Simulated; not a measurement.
# GeMo: one candidate of a structure search

Where does this trial cell of GeMo go when cell and atoms are let free?

Method: DFT PBE, scalar-relativistic, plane waves, PAW.

## Step 1: The starting structure

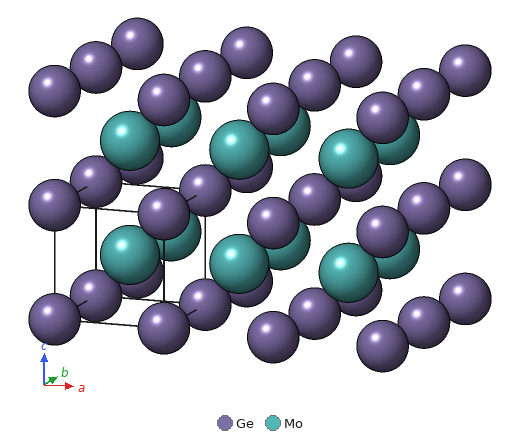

The starting structure, seen slightly off an axis (germanium purple, molybdenum teal). 3×2×2 cells are drawn. Atoms on the faces are drawn again on the opposite ones.

As a file:

```xyz
2
Lattice="3.1564 0.0000 0.0000 0.0000 3.1564 0.0000 0.0000 0.0000 3.1564" Properties=species:S:1:pos:R:3 pbc="T T T"
Ge    0.0000    0.0000    0.0000
Mo    1.5782    1.5782    1.5782
```

The cell is invented: species swapped into a database cell of GaRh (Pm-3m, No. 221), with Ge on the Ga sites and Mo on the Rh sites. Lengths come from tabulated atomic sizes and are only a guess.

## Step 2: A first look at the guess

Input file input.yaml:

```yaml
crystal:
  lattice:
    - [3.15635572, 0.0, 0.0]
    - [0.0, 3.15635572, 0.0]
    - [0.0, 0.0, 3.15635572]
  atoms:
    - { symbol: Ge, position: [0.0, 0.0, 0.0] }
    - { symbol: Mo, position: [0.5, 0.5, 0.5] }
basis:
  ecutwfc: 420
kpoints:
  mp_grid: { grid: [6, 6, 6] }
hamiltonian:
  xc: pbe
scf:
  occupations: { method: gaussian, width: 0.1 }
  lower_state_search: "off"
output:
  forces: true
  stress: true
  eigenvalues: true
```

The run is started by

```sh
dft run input.yaml --threads 1 --pin off --max-ram 2560MiB --backend cpu --events-out ev --progress --plain --runs-dir out
```

Log (excerpt; [...] marks lines left out):

```text
Warning: RAYON_NUM_THREADS=1 ignored (pool sized by the plan → 1); use --threads N
[...]
Pseudopotentials: kind: paw
Pseudopotential: Ge, paw, valence charge 14, recommended cutoff 420 eV (normal), Ge.paw
Pseudopotential: Mo, paw, valence charge 14, recommended cutoff 420 eV (normal), Mo.paw
Functional definition: PBE
[...]
Crystal: 2 atoms, lattice volume = 31.445 Å³
Basis set: ecut = 420 eV, 619 PW (Γ), exchange–correlation on 48×48×48 points (8 copies of the dense FFT grid, shifted against one another)
Bands: 18, of which v1, the nominal top of the filled ones, is band 14 counted from 1 (13 counted from 0)
Symmetry: 48 space group operations
Space group: Pm-3m (ITA 221), of the structure as read, at distance tolerance 3.2e-5 Å
k-points: 20 of 216
[...]
SCF iter   1: F=—  HF=-9250.704758 eV  |F-HF|=—  |Δ(HF+E_count)|=         —  Δρ=5.65e-3  dr2=1.68e-2  ethr=1.77e-3  ⟨swp⟩=5.2  Hψ=1694  notcnv=0
[...]
SCF iter   6: F=-9250.701711 eV  HF=-9250.701711 eV  |F-HF|=1.16e-8  |Δ(HF+E_count)|=   5.33e-7  Δρ=1.33e-5  dr2=2.10e-8  ethr=3.57e-10  ⟨swp⟩=5.3  Hψ=1593  notcnv=0
[...]
SCF converged after 6 iterations
Free energy (F): -9250.701711 eV
[...]
E sigma→0 (E₀):  -9250.689278 eV
Entropy (-TS):   -0.024866 eV (-12.433 meV/atom)
Fermi energy:    17.290951 eV
[...]
--- Forces (eV/Å), atoms counted from 1 ---
  atom   1  Ge    -0.00000000     0.00000000     0.00000000
  atom   2  Mo     0.00000000    -0.00000000    -0.00000000
[...]
--- Stress (GPa, compression-positive) ---
       -5.023814      -0.000000       0.000000
       -0.000000      -5.023814       0.000000
        0.000000       0.000000      -5.023814
  P = ⅓ Tr σ = -5.0238 GPa (-50.238 kbar)
--- Band table (eV; the first three rows and the last of 20) ---
  k-point 0: bands = ["-43.5439", "-17.5327", "-17.5327", "-17.5327", "-7.1094", "-7.1094", "-7.0621", "-7.0621", "-7.0621", "5.2365", "14.3310", "14.3310", "18.3571", "18.3571", "18.3571", "19.7402", "19.7402", "19.7402"]
[...]
```

It took 0.42 s on 1 thread of AMD EPYC 9R45 (Zen 5), shared host; peak memory 0.35 GiB.

Read-out: pressure -5.0 GPa, largest force 0.00 eV/Å, gap on this mesh none (metal). A guess like this is first relaxed loosely on the coarse mesh.

## Step 3: Rough relaxation on the coarse mesh

Changes to input.yaml since step 2:

```diff
@@ -21 +21,6 @@
   eigenvalues: true
+relax:
+  adjacent_minimum: "off"
+  f_tol: 0.04
+  max_steps: 70
+  cell: { stress_tol: 0.4 }
```

The run is started by

```sh
dft run input.yaml --threads 1 --pin off --max-ram 2560MiB --backend cpu --events-out ev --progress --plain --runs-dir out
```

Log:

```text
Warning: RAYON_NUM_THREADS=1 ignored (pool sized by the plan → 1); use --threads N
Engine: dft, x86_64-unknown-linux-gnu
[... 4 set-up lines as earlier in the session ...]
  parameter kappa = 0.804
  parameter beta = 0.06672455060314922
  exchange = pbe_x(kappa = kappa, mu = beta*pi^2/3)
  correlation = pbe_c(beta = beta)
Crystal: 2 atoms, lattice volume = 31.445 Å³
Basis set: ecut = 420 eV, 619 PW (Γ), exchange–correlation on 48×48×48 points (8 copies of the dense FFT grid, shifted against one another)
Bands: 18, of which v1, the nominal top of the filled ones, is band 14 counted from 1 (13 counted from 0)
[... 2 set-up lines as earlier in the session ...]
k-points: 20 of 216
Non-local potential: Ge, projectors of the file, l = 0: 2, l = 1: 2, l = 2: 3, l = 3: 1
Non-local potential: Mo, projectors of the file, l = 0: 3, l = 1: 2, l = 2: 2, l = 3: 1
PAW form: soft (Blöchl's): semilocal exchange-correlation on the pseudo side does not see the compensation charge
PAW one-centre angular grid: Ge, 590 points (default); XC on 64 Gauss nodes
PAW one-centre angular grid: Mo, 590 points (default); XC on 64 Gauss nodes
Initial density: superposition of atomic densities (neutral atoms: chi_scale 0, normalization atom), corrected by the library's trained network
Initial wavefunctions: pseudopotential atomic-orbital guess
Functional: x = pbe(κ = 0.804, μ = 0.2195149727645171), c = pbe(β = 0.06672455060314922)
SCF iter   1: F=—  HF=-9250.704758 eV  |F-HF|=—  |Δ(HF+E_count)|=         —  Δρ=5.65e-3  dr2=1.68e-2  ethr=1.77e-3  ⟨swp⟩=5.2  Hψ=1694  notcnv=0
preconditioner: auto → none  [metal: Δε(μ)=0.028 eV  Ē_g=17.302 eV  σ=0.100 eV  W_gap=0.16  n_scr=6 (ndim 8)  ℏωp=29.6 eV  f_vac=0.000  D(μ)=5.08/eV (n_scr^D=80)  sad-step TF]
SCF iter   2: F=—  HF=-9250.703790 eV  |F-HF|=—  |Δ(HF+E_count)|=   9.68e-4  Δρ=4.02e-3  dr2=9.47e-3  ethr=6.01e-5  ⟨swp⟩=1.1  Hψ=522  notcnv=0
SCF iter   3: F=—  HF=-9250.701937 eV  |F-HF|=—  |Δ(HF+E_count)|=   1.85e-3  Δρ=1.10e-3  dr2=6.80e-4  ethr=3.38e-5  ⟨swp⟩=1.9  Hψ=412  notcnv=0  defer=1
SCF iter   4: F=—  HF=-9250.701731 eV  |F-HF|=—  |Δ(HF+E_count)|=   2.06e-4  Δρ=3.05e-4  dr2=1.09e-5  ethr=2.43e-6  ⟨swp⟩=2.0  Hψ=551  notcnv=0  defer=1
SCF iter   5: F=—  HF=-9250.701711 eV  |F-HF|=—  |Δ(HF+E_count)|=   2.04e-5  Δρ=8.17e-5  dr2=7.37e-7  ethr=3.89e-8  ⟨swp⟩=2.0  Hψ=557  notcnv=0  defer=1
SCF iter   6: F=-9250.701711 eV  HF=-9250.701711 eV  |F-HF|=1.16e-8  |Δ(HF+E_count)|=   5.33e-7  Δρ=1.33e-5  dr2=2.10e-8  ethr=3.57e-10  ⟨swp⟩=5.3  Hψ=1593  notcnv=0
SCF 1 converged in 6 iterations: F = -9250.701711 eV  dr2 = 2.10e-8
relax step   1: F+E_penalty+E_count = -9250.70171117 eV  Δ(F+E_penalty+E_count) = +0.000e0 eV  max|allowed force component| = 2.179e-29 eV/Å  Δτ_max = 0.0000 Å  P = -5.024 GPa  Ω = 31.445 Å³  (6 SCF iters, dr2 threshold 1.00e-7 eV, accepted)
Crystal: 2 atoms, lattice volume = 29.586 Å³
Basis set: ecut = 420 eV, 587 PW (Γ), exchange–correlation on 48×48×48 points (8 copies of the dense FFT grid, shifted against one another)
Initial density: handed on by an earlier stage of this run
Initial wavefunctions: those handed on with the density
iter 1 solved again at ethr=1.16e-5 eV; its pass at ethr=3.10e-3 eV (dr2=3.26e-3 eV) is discarded
SCF iter   1: F=—  HF=-9250.697141 eV  |F-HF|=—  |Δ(HF+E_count)|=         —  Δρ=2.89e-3  dr2=3.24e-3  ethr=1.16e-5  ⟨swp⟩=1.0  Hψ=2138  notcnv=0
preconditioner: auto → none  [metal: Δε(μ)=0.025 eV  Ē_g=17.595 eV  σ=0.100 eV  W_gap=0.14  n_scr=6 (ndim 8)  ℏωp=30.5 eV  f_vac=0.000  D(μ)=4.80/eV (n_scr^D=80)]
SCF iter   2: F=—  HF=-9250.696813 eV  |F-HF|=—  |Δ(HF+E_count)|=   3.28e-4  Δρ=1.38e-3  dr2=5.55e-4  ethr=1.16e-5  ⟨swp⟩=1.6  Hψ=386  notcnv=0
SCF iter   3: F=—  HF=-9250.696807 eV  |F-HF|=—  |Δ(HF+E_count)|=   6.40e-6  Δρ=1.97e-4  dr2=1.07e-5  ethr=1.98e-6  ⟨swp⟩=2.0  Hψ=415  notcnv=0
SCF iter   4: F=—  HF=-9250.696777 eV  |F-HF|=—  |Δ(HF+E_count)|=   2.97e-5  Δρ=2.89e-5  dr2=9.15e-8  ethr=3.81e-8  ⟨swp⟩=2.1  Hψ=556  notcnv=0
iter 5 did not close the SCF: its close was put off for the readings that it lacked (scf_convergence_deferred on its scf_iter line)
SCF iter   5: F=-9250.696777 eV  HF=-9250.696777 eV  |F-HF|=8.93e-9  |Δ(HF+E_count)|=   4.84e-8  Δρ=1.60e-5  dr2=1.99e-8  ethr=3.27e-10  ⟨swp⟩=2.0  Hψ=561  notcnv=0
SCF iter   6: F=-9250.696777 eV  HF=-9250.696777 eV  |F-HF|=5.02e-10  |Δ(HF+E_count)|=  5.18e-10  Δρ=3.56e-6  dr2=1.11e-9  ethr=7.09e-11  ⟨swp⟩=1.9  Hψ=1156  notcnv=0
SCF 2 converged in 6 iterations: F = -9250.696777 eV  dr2 = 1.11e-9
relax step   2: F+E_penalty+E_count = -9250.69677698 eV  Δ(F+E_penalty+E_count) = +4.934e-3 eV  max|allowed force component| = 7.396e-30 eV/Å  Δτ_max = 0.0000 Å  P = +6.614 GPa  Ω = 29.586 Å³  energy of the carried Pulay correction = +4.837e-4 eV  (6 SCF iters, dr2 threshold 2.00e-7 eV, rejected (line search))
Crystal: 2 atoms, lattice volume = 30.615 Å³
iter 1 solved again at ethr=3.71e-6 eV; its pass at ethr=3.10e-3 eV (dr2=1.04e-3 eV) is discarded
SCF iter   1: F=—  HF=-9250.716177 eV  |F-HF|=—  |Δ(HF+E_count)|=         —  Δρ=1.61e-3  dr2=1.06e-3  ethr=3.71e-6  ⟨swp⟩=1.1  Hψ=1987  notcnv=0
preconditioner: auto → none  [metal: Δε(μ)=0.026 eV  Ē_g=17.360 eV  σ=0.100 eV  W_gap=0.14  n_scr=6 (ndim 8)  ℏωp=30.0 eV  f_vac=0.000  D(μ)=4.87/eV (n_scr^D=80)]
SCF iter   2: F=—  HF=-9250.716082 eV  |F-HF|=—  |Δ(HF+E_count)|=   9.47e-5  Δρ=7.71e-4  dr2=1.89e-4  ethr=3.71e-6  ⟨swp⟩=1.5  Hψ=373  notcnv=0
SCF iter   3: F=—  HF=-9250.716081 eV  |F-HF|=—  |Δ(HF+E_count)|=   1.11e-6  Δρ=9.81e-5  dr2=2.43e-6  ethr=6.75e-7  ⟨swp⟩=2.0  Hψ=410  notcnv=0
SCF iter   4: F=—  HF=-9250.716053 eV  |F-HF|=—  |Δ(HF+E_count)|=   2.88e-5  Δρ=1.57e-5  dr2=3.38e-8  ethr=8.69e-9  ⟨swp⟩=2.0  Hψ=561  notcnv=0
SCF iter   5: F=—  HF=-9250.716053 eV  |F-HF|=—  |Δ(HF+E_count)|=   1.49e-8  Δρ=8.61e-6  dr2=5.96e-9  ethr=1.21e-10  ⟨swp⟩=2.0  Hψ=558  notcnv=0
SCF iter   6: F=-9250.716053 eV  HF=-9250.716053 eV  |F-HF|=8.91e-11  |Δ(HF+E_count)|=  1.46e-11  Δρ=1.51e-6  dr2=2.24e-10  ethr=4.57e-12  ⟨swp⟩=4.0  Hψ=1081  notcnv=0
SCF 3 converged in 6 iterations: F = -9250.716053 eV  dr2 = 2.24e-10
relax step   3: F+E_penalty+E_count = -9250.71605252 eV  Δ(F+E_penalty+E_count) = -1.434e-2 eV  max|allowed force component| = 5.358e-30 eV/Å  Δτ_max = 0.0000 Å  P = -0.309 GPa  Ω = 30.615 Å³  energy of the carried Pulay correction = +2.125e-4 eV  (6 SCF iters, accepted)
Initial wavefunctions: pseudopotential atomic-orbital guess (no wavefunctions were taken with the density)
iter 1 solved again at ethr=9.47e-9 eV; its pass at ethr=3.10e-3 eV (dr2=2.65e-6 eV) is discarded
SCF iter   1: F=—  HF=-9250.715839 eV  |F-HF|=—  |Δ(HF+E_count)|=         —  Δρ=4.56e-5  dr2=9.67e-8  ethr=9.47e-9  ⟨swp⟩=3.3  Hψ=2673  notcnv=0
preconditioner: auto → none  [metal: Δε(μ)=0.026 eV  Ē_g=17.369 eV  σ=0.100 eV  W_gap=0.15  n_scr=6 (ndim 8)  ℏωp=30.0 eV  f_vac=0.000  D(μ)=4.89/eV (n_scr^D=80)]
SCF iter   2: F=—  HF=-9250.715810 eV  |F-HF|=—  |Δ(HF+E_count)|=   2.92e-5  Δρ=2.43e-5  dr2=3.58e-8  ethr=3.45e-10  ⟨swp⟩=2.0  Hψ=569  notcnv=0
SCF iter   3: F=—  HF=-9250.715810 eV  |F-HF|=—  |Δ(HF+E_count)|=   2.33e-8  Δρ=5.36e-6  dr2=1.55e-9  ethr=1.28e-10  ⟨swp⟩=2.8  Hψ=680  notcnv=0
iter 4 did not close the SCF: its close was put off for the readings that it lacked (scf_convergence_deferred on its scf_iter line)
SCF iter   4: F=-9250.715810 eV  HF=-9250.715810 eV  |F-HF|=2.91e-11  |Δ(HF+E_count)|=  9.02e-10  Δρ=9.04e-7  dr2=8.47e-11  ethr=5.52e-12  ⟨swp⟩=2.0  Hψ=639  notcnv=0
iter 5 did not close the SCF: its close was put off for the readings that it lacked (scf_convergence_deferred on its scf_iter line)
SCF iter   5: F=-9250.715810 eV  HF=-9250.715810 eV  |F-HF|=0.00e0  |Δ(HF+E_count)|=  3.64e-11  Δρ=1.62e-7  dr2=2.70e-12  ethr=1.00e-12  ⟨swp⟩=1.0  Hψ=360  notcnv=0
SCF iter   6: F=-9250.715810 eV  HF=-9250.715810 eV  |F-HF|=0.00e0  |Δ(HF+E_count)|=    0.00e0  Δρ=1.31e-8  dr2=5.99e-14  ethr=1.00e-12  ⟨swp⟩=2.0  Hψ=860  notcnv=0
SCF 4 converged in 6 iterations: F = -9250.715810 eV  dr2 = 5.99e-14
relax step   4: F+E_penalty+E_count = -9250.71580962 eV  Δ(F+E_penalty+E_count) = +2.429e-4 eV  max|allowed force component| = 4.306e-30 eV/Å  Δτ_max = 0.0000 Å  P = -0.306 GPa  Ω = 30.615 Å³  stress off target by 3.06e-1 GPa  SCF on the basis re-selected at this cell (its energy is not comparable with the rows above)  (6 SCF iters)
basis re-selected at this cell: Δ(F+E_penalty+E_count) = +2.429e-4 eV, ΔP = +0.003 GPa vs the last step (what re-selecting the basis moved, of the pressure what is left beyond the Pulay correction that the steps carried, after the strain that the cell walked since its last selection, with what the two solves' SCF thresholds leave and, on support functions, any second-order correction that the steps lacked; it is no measure of the basis error at this ecutwfc). This SCF's stress stands 3.06e-1 GPa from its target on what of the cell is left free (relax.cell.stress_tol is 4.00e-1 GPa) and its largest allowed force component is 4.31e-30 eV/Å (relax.f_tol is 4.00e-2 eV/Å): within both
SCF converged after 6 iterations
Free energy (F): -9250.715810 eV
Harris-Foulkes:  -9250.715810 eV  (|F-HF|=0.00e0)
Internal energy: -9250.691378 eV  (E = F + TS)
E sigma→0 (E₀):  -9250.703594 eV
Entropy (-TS):   -0.024432 eV (-12.216 meV/atom)
Fermi energy:    17.845682 eV
--- Per-component energies (eV) ---
  E_band       = -114.469000
  E_kinetic    = 555.359029
  E_local      = -2728.030649  (includes V_loc(G=0)·N_el)
  E_nonlocal   = 563.271242
  E_hartree    = 1124.116696
  E_xc         = -260.009705
  E_vxc        = -295.008079  (∫ρ·V_xc dr)
  E_paw        = -5222.131190  (= ΣΔE_a)
  E_vpaw       = -458.294229  (= ΣTr[D̂ρ^β])
  E_aug_tail   = 0.000301  (compensation charges beyond the density's cutoff)
  E_ewald      = -3283.267101
  E_smearing   = -0.024432  (= −TS)
  E_closure    = -0.000000  (closes the sum)
  Σ components = -9250.715810   (vs F -9250.715810, Δ=0.00e0)
--- Forces (eV/Å), atoms counted from 1 ---
  atom   1  Ge     0.00000000     0.00000000    -0.00000000
  atom   2  Mo    -0.00000000    -0.00000000     0.00000000
  max |Σ_I F_I| component: 8.22e-30 eV/Å
--- Stress (GPa, compression-positive) ---
       -0.305865      -0.000000      -0.000000
       -0.000000      -0.305865      -0.000000
       -0.000000      -0.000000      -0.305865
  P = ⅓ Tr σ = -0.3059 GPa (-3.059 kbar)
--- Band table (eV; the first three rows and the last of 20) ---
  k-point 0: bands = ["-42.9619", "-16.9494", "-16.9494", "-16.9494", "-6.5668", "-6.5668", "-6.5143", "-6.5143", "-6.5143", "5.6089", "14.7704", "14.7704", "18.9588", "18.9588", "18.9588", "20.3601", "20.3601", "20.3601"]
  k-point 1: bands = ["-42.9560", "-17.0273", "-16.9433", "-16.9433", "-6.5652", "-6.5491", "-6.5163", "-6.5163", "-6.5133", "6.0760", "14.4867", "14.9287", "17.6805", "17.6805", "19.0046", "19.2714", "22.0229", "22.0229"]
  k-point 2: bands = ["-42.9442", "-17.1802", "-16.9309", "-16.9309", "-6.5619", "-6.5204", "-6.5204", "-6.5138", "-6.5113", "7.3546", "12.6750", "15.2813", "16.4867", "16.4867", "19.0988", "19.6587", "24.4502", "24.4502"]
  k-point 19: bands = ["-42.8932", "-17.1750", "-17.1750", "-17.1750", "-6.5355", "-6.5355", "-6.5355", "-6.4593", "-6.4593", "12.3125", "12.3125", "12.3125", "12.7046", "20.5646", "20.5646", "22.0014", "22.0014", "22.0014"]
--- Relaxed structure (3 steps of the walk, 2 accepted, 1 SCFs on fresh bases) ---
  F+E_penalty+E_count = -9250.71580962 eV   max|allowed force component| = 4.306e-30 eV/Å   (the final SCF, on the basis selected at the relaxed cell)
  cell:  # Å, volume = 30.6150 Å³
    - [3.1283228853053857, 1.2037062152420224e-34, 3.209883240645393e-34]
    - [1.2037062152420224e-34, 3.1283228853053857, 0.0]
    - [3.209883240645393e-34, 0.0, 3.1283228853053857]
  atoms:
    - { symbol: Ge, position: [-1.1561481260565517e-48, 5.7807406302827584e-49, -3.468444378169655e-48] }
    - { symbol: Mo, position: [0.5, 0.5, 0.5] }
```

Wall time 1.6 s (1 thread of AMD EPYC 9R45 (Zen 5), shared host); peak memory 0.37 GiB.

The steps of the relaxation:

```csv
step,E - E(step 1) (eV/cell),largest force component (eV/Å),pressure (GPa),volume (Å³)
1,0.0000,0.0000,-5.02,31.45
2,0.0049,0.0000,6.61,29.59
3,-0.0143,0.0000,-0.31,30.62
4,-0.0141,0.0000,-0.31,30.62
```

Step 1 is the start. Step 4 repeats the geometry before it on a plane-wave basis chosen anew for that cell, so its energy need not be comparable with the rows above. Step 2 was tried and not accepted.

|  | before | after | change |
| --- | --- | --- | --- |
| a (Å) | 3.156 | 3.128 | -0.9 % |
| b (Å) | 3.156 | 3.128 | -0.9 % |
| c (Å) | 3.156 | 3.128 | -0.9 % |
| volume (Å³/atom) | 15.72 | 15.31 | -2.6 % |
| shortest distance (Å) | 2.733 | 2.709 | -0.9 % |
| space group (0.01 Å) | Pm-3m | Pm-3m | same |

The run keeps the 48 symmetry operations of the start, so it could not have lowered the symmetry.

[end of part 1 of 2]
